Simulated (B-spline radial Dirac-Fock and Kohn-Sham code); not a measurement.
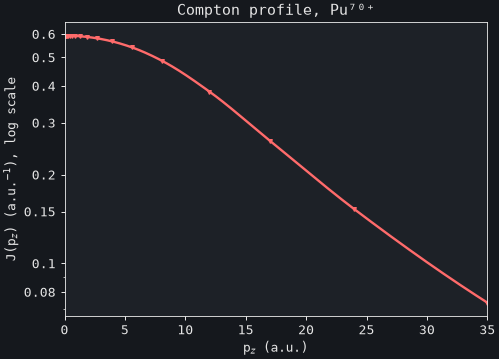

The total Compton profile J(pz). It refers to plutonium in charge state +70 (Pu⁷⁰⁺) in the configuration [Ar] 3d6. Level of theory: the impulse approximation on the Dirac–Fock momentum density (average of configuration); calculated with a B-spline radial code.

### What is the half width at half maximum?

About 16 a.u.
